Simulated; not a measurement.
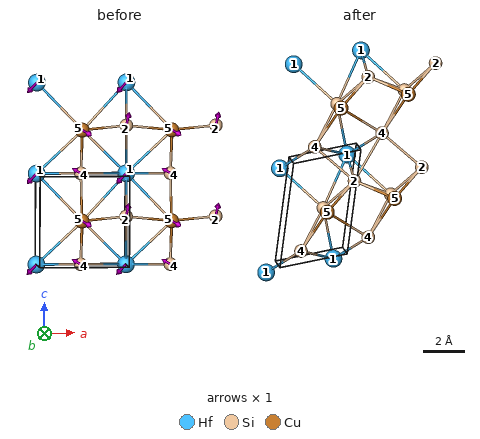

The structure of solid HfCuSi3 (built on the cubic perovskite type) (coarse preliminary run) before (left) and after (right) a relaxation, at one scale. The purple arrows give the displacements (the part carried along by the change of the cell is left out), at their true length.

Style: ball-and-stick. Shown: the cell of the calculation, repeated 2 × 1 × 2 with one cell outlined, from a free direction.

These are results of DFT PBE, scalar-relativistic, plane waves, PAW, not measurements.

Input
```yaml
crystal:
  lattice:
    - [4.4493003282, 0.0205875985, 0.0055770536]
    - [0.0205875985, 4.4329312737, -0.012324221]
    - [0.0055770536, -0.012324221, 4.516029982]
  atoms:
    - { symbol: Hf, position: [0.0118193302, -0.0110505897, -0.0082470053] }
    - { symbol: Si, position: [-0.0131792431, 0.4897946394, 0.5390740171] }
    - { symbol: Si, position: [0.5235983273, -0.0433059627, 0.4686427925] }
    - { symbol: Si, position: [0.4842820318, 0.570590904, 0.0108654944] }
    - { symbol: Cu, position: [0.4934795539, 0.4939710091, 0.4896647012] }
basis:
  ecutwfc: 420
kpoints:
  mp_grid: { grid: [6, 6, 6] }
hamiltonian:
  xc: pbe
scf:
  occupations: { method: gaussian, width: 0.1 }
output:
  forces: true
  stress: true
  eigenvalues: true
relax:
  adjacent_minimum: "off"
  f_tol: 0.015
  max_steps: 120
  cell: { stress_tol: 0.15 }
```

Command:
```bash
dft run input.yaml --threads 1 --pin off --max-ram 2560MiB --backend cpu --events-out ev --progress --plain --runs-dir out
```

> Describe what moved and what it gained.

The run was cut off at its time limit before the relaxation converged, so the last structure is only a point on the way. The energy falls by 684 meV per atom in 17 accepted moves (19 points after the start). The largest force component goes from 3.7 to 0.22 eV/Å. Pressure: 2.35 GPa at the start and 0.80 GPa at the end. The line search rejected the trial steps at points 8, 14 of the run. The largest moves relative to the cell, 0.85 Å, are those of Hf1 and Si2. Si2 goes roughly along [0 1 1]. By element the largest moves are Si 0.85 Å, Hf 0.84 Å, Cu 0.83 Å. Cell: a 4.449 → 3.413 Å (−23.3 %), b 4.433 → 4.678 Å (+5.5 %), c 4.516 → 5.209 Å (+15.3 %), α 90.3° → 87.4°, β 89.9° → 71.0°, γ 89.5° → 88.7°. Volume −11.8 %. Near-neighbour distances that change, for instance: Si4–Cu5 4.921 → 2.702 Å, Si3–Si4 5.026 → 2.902 Å, Hf1–Si2 3.314 → 4.851 Å, Hf1–Si2 (another image) 3.329 → 4.626 Å. New bonds form, among them: Hf1–Cu5 (3.90 → 2.92 Å). Bonds break, among them: Hf1–Si2 (3.31 → 4.85 Å), Hf1–Si2 (3.33 → 4.63 Å), Si4–Cu5 (2.38 → 3.44 Å). Among the angles between lasting bonds that change: Si2–Cu5–Si2 168.5° → 91.8°, Cu5–Si2–Cu5 168.5° → 91.8°, Hf1–Si4–Cu5 98.7° → 150.0°. The space group stays P1 (No. 1).

Time and hardware: the PBE cell relaxation behind this (5 atoms in its input) was stopped at its time limit after 15 min of wall time on one thread of Arm Neoverse V2, with a peak memory of 0.54 GiB. The host was shared, so the time is rough. The program was a development build.
